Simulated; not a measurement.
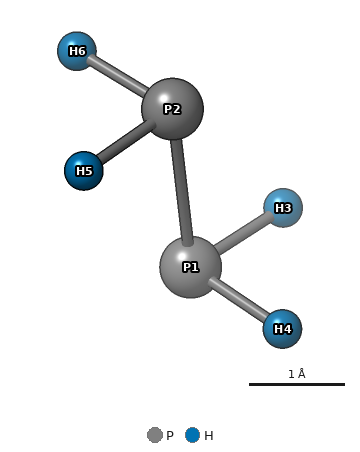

Fig. 1: The structure as given in the input (ball-and-stick view, seen at a tilt; atoms are numbered from 1 in the order of the input). Bond lengths as drawn: H–P 1.39 to 1.40 Å and P–P 2.15 Å.

P2H4: single-point calculation

- system: P2H4
- method: wB97X/def2-SVP, RKS

The program's output
```
Functional definition: wB97X
  name "wB97X"
  parameter omega = 0.3/bohr
  parameter cx = 0.157706
  parameter cx1 = 0.726479
  parameter cx2 = 1.04760
  parameter cx3 = -5.70635
  parameter cx4 = 13.2794
  parameter css1 = -4.33879
  parameter css2 = 18.2308
  parameter css3 = -31.7430
  parameter css4 = 17.2901
  parameter cos1 = 2.37031
  parameter cos2 = -11.3995
  parameter cos3 = 6.58405
  parameter cos4 = -3.78132
  exchange = spin_sum(e_x_unif_sr(omega)*poly(b97_u_x, 1 - cx, cx1, cx2, cx3, cx4)) + cx*exact_x_sr(omega)
      + exact_x_lr(omega)
  correlation = spin_sum(e_c_pw_same_spin*poly(b97_u_same, 1, css1, css2, css3, css4))
      + integral(e_c_pw_opposite_spin*poly(b97_u_opposite, 1, cos1, cos2, cos3, cos4))
981 factors; their error is unknown
257 factors; integrals over basis functions are off by at most 3.5e-5 eV
mean field evaluation 1: about -18635.8124 eV, gradient 7.3e0 eV
mean field evaluation 2: about -18636.0700 eV, gradient 1.9e0 eV
mean field evaluation 4: about -18636.0899 eV, gradient 1.2e-1 eV
mean field evaluation 8: about -18636.1803 eV, gradient 1.0e-2 eV
mean field -18636.18029110 eV, -684.8669936412 hartree, gradient 3.2e-5 eV, S^2 0.000000; 0 other end points of the search recorded, 0 dependent functions left out
reference -18636.18026559 eV, -684.8669927038 hartree; 17, 17 occupied and 76, 76 virtual orbitals, 981 factors
Total energy: -18636.18026559 eV, -684.8669927038 hartree
```

This output came from the following input.

Input
```yaml
crystal:
  periodic: [false, false, false]
  atoms:
    - {symbol: P, position_ang: [0.240590, 1.627340, -0.561200]}
    - {symbol: P, position_ang: [-1.302590, 0.195740, -0.110370]}
    - {symbol: H, position_ang: [0.100870, 2.303520, 0.651270]}
    - {symbol: H, position_ang: [1.271570, 0.837740, -0.055930]}
    - {symbol: H, position_ang: [-1.121080, -0.508290, -1.301320]}
    - {symbol: H, position_ang: [-2.314400, 0.978020, -0.671600]}
basis:
  gaussian:
    orbitals: def2-SVP
    ghost_atoms: [{symbol: Br, position_ang: [1.060090, -2.385560, 0.662260]}, {symbol: H, position_ang: [2.064950, -3.048530, 1.386890]}]
hamiltonian:
  xc: {name: wB97X}
```

Command:
```bash
dft run run.yaml --threads 1 --pin off --max-ram 2610MiB --events-out events.jsonl --progress --plain --runs-dir runs
```

Key numbers

| quantity | value |
| --- | --- |
| outcome | converged |
| total energy | −684.866993 hartree |
| basis functions | 93 |
| SCF solution under orbital rotations | stable |
| hardware | 1 thread of Intel Xeon @ 2.70GHz, 189 GiB of memory available, shared host |
| wall time | 4.8 s |
| peak memory | 0.23 GiB |
